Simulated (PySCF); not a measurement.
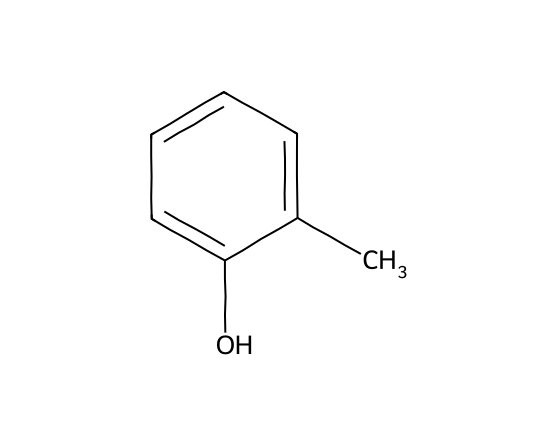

Source: calculation with PySCF.

2D structure.

Give its SMILES.

Cc1ccccc1O

Give the formula, hydrogens included.

C7H8O.

An optimisation with PBE0-D3(BJ)/def2-SVP gave a structure of which point group?

Cs.

Run time: the PBE0-D3(BJ)/def2-SVP geometry optimisation behind this (16 atoms in its input) took 40 s of wall time on one thread (processor not recorded).
